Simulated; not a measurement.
# How the atoms of YI₃ vibrate

YI₃, cubic, space group Pm3̄m (No. 221), with a = 5.879 Å. Drawn are three of the zone-centre modes. The arrows give direction and relative size of each atom's displacement. Modes computed with LDA by linear response, at the computed lattice constants.

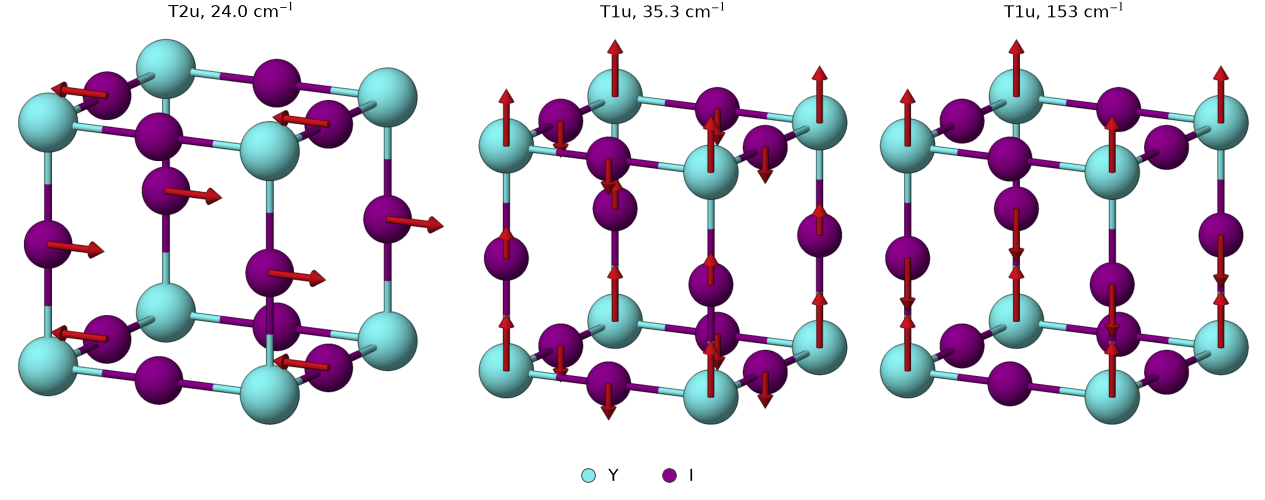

The T2u mode at 24.0 cm⁻¹ is threefold, so the motion can also point elsewhere; in it the Y atom stays at rest and the I atoms move. The T1u mode at 35.3 cm⁻¹ is threefold, so the motion can also point elsewhere; in it I has 62 % of the kinetic energy. It absorbs infrared light. The T1u mode at 153 cm⁻¹ is threefold, so the motion can also point elsewhere; in it I has 57 % of the kinetic energy. The electric field that a polar vibration sets up near the zone centre splits off a longitudinal mode at a higher frequency, which isn't drawn here.

Away from the zone centre this structure has imaginary frequencies with LDA, so it isn't stable at this level.

The structure was drawn up for calculations; no measured crystal of this kind stands behind it.

Measured cost: 3.7 min on 4 threads of Arm Neoverse V2, shared host (DFPT phonons and Raman tensors, LDA, YI3, 4 atoms, k-mesh 4×4×4, cutoff 420 eV).
